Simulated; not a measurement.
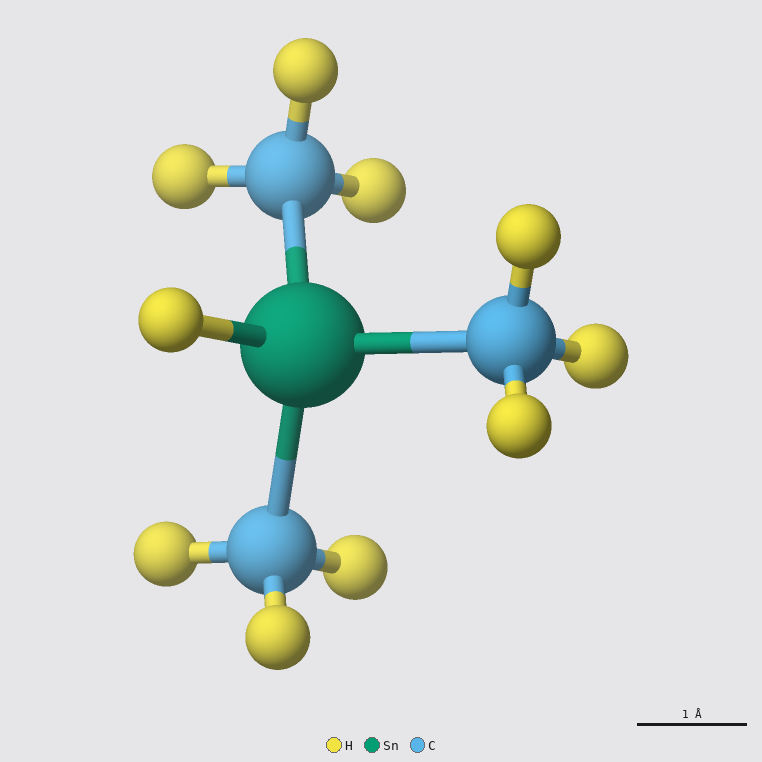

Ball-and-stick drawing of a structure.

Computed geometry: PBE0-D4/def2-TZVP optimisation.

Give the formula.

C₃H₁₀Sn, 14 atoms: 3 carbon, 10 hydrogen and 1 tin.

Count the bonded pairs by element.

9 C–H, 3 C–Sn, 1 Sn–H. Sticks follow a distance rule.

How many atoms are distinct by symmetry?

5: 1 H, 1 Sn, 3 C, 6 H, 3 H.

What is the point group of this geometry?

C3v.

More results for the same structure follow; atom numbers are the same in all pictures, views and colours differ.

### Electronic properties

Properties computed with RKS PBE0-D4/def2-TZVP, core potentials on Sn.

What is the dipole moment?

0.59 D.

What is the dispersion correction?

−21.3 kJ/mol.

### Thermal motion

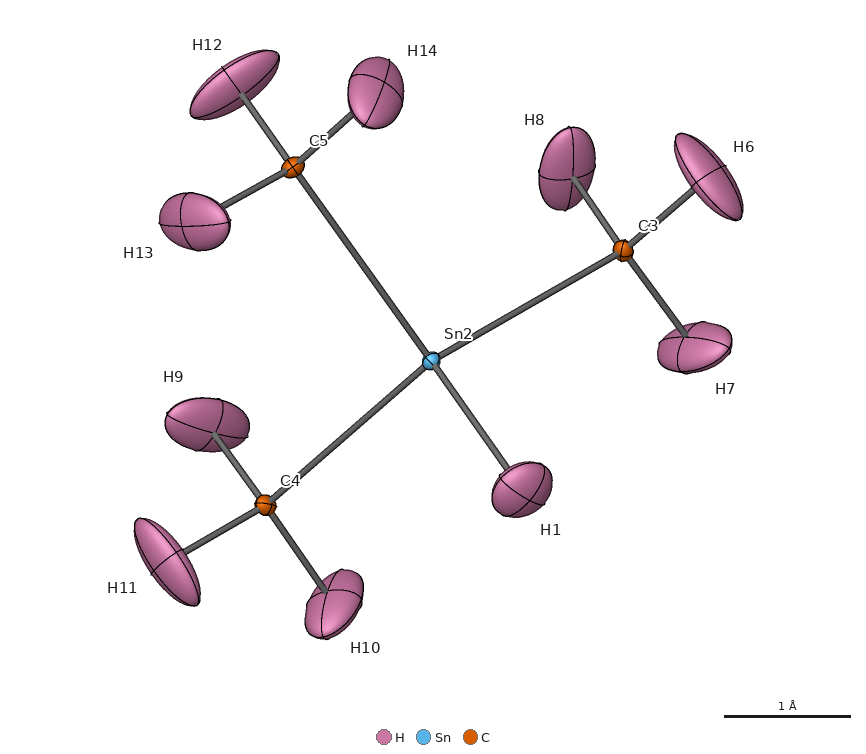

Displacement ellipsoids at the 50 % level, from the internal vibrations of the free molecule (harmonic, no overall translation or rotation; no half-axis is drawn under 0.075 Å). Vibrations computed with RKS PBE0-D4/def2-TZVP, core potentials on Sn. Temperature: 0 K (zero-point motion alone).

Which atom has the largest mean-square displacement?

H8, H9, H12, with U_eq = 0.0351 Å².

Does H8 move more along its bond or across it?

Across it: the root-mean-square amplitude is 0.085 Å along the bond and up to 0.274 Å across, since bending and torsion are softer than stretching.

Give the displacement parameters, one line for each set of equivalent atoms.

```tsv
atom	U_eq (Å²)	rms amplitudes (Å)
H1	0.0222	0.094, 0.170, 0.170
Sn2	0.00016	0.011, 0.011, 0.015
C3, C4, C5	0.0029	0.045, 0.053, 0.063
H6, H7, H10, H11…	0.0350	0.090, 0.153, 0.271
H8, H9, H12	0.0351	0.084, 0.153, 0.274
```

### Charges

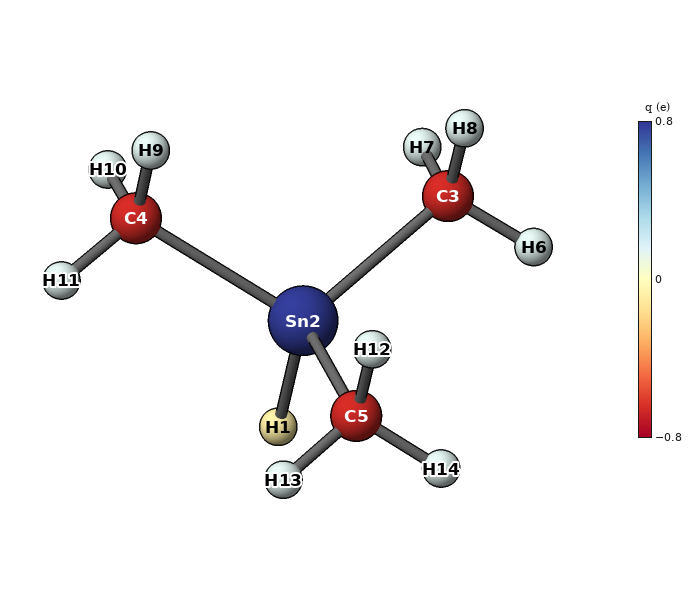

Atoms are coloured by their Mulliken charges. Properties computed with RKS PBE0-D4/def2-TZVP, core potentials on Sn.

Give the Mulliken charges atom by atom.

```
atom  value (e)
  H1      −0.09
 Sn2       0.78
  C3      −0.65
  C4      −0.65
  C5      −0.65
  H6       0.14
  H7       0.14
  H8       0.14
  H9       0.14
 H10       0.14
 H11       0.14
 H12       0.14
 H13       0.14
 H14       0.14
```

Mulliken values depend strongly on the basis set and can even reverse the polarity of a bond.

Wall-clock times with 14 atoms in the input: PBE0-D4/def2-TZVP relaxation, 13 s; PBE0-D4/def2-TZVP vibrational analysis, 36 s. They ran on one NVIDIA H100 GPU, with 11 threads of AMD EPYC 7R13. Launch command: `dft run in.yaml --threads 11 --pin off --events-out ev --progress --plain --max-ram 174080MiB --backend cuda --devices 0, --max-vram 75GiB`. Each time covers all that its run computed. The hosts were shared with other jobs. The program was a development build.
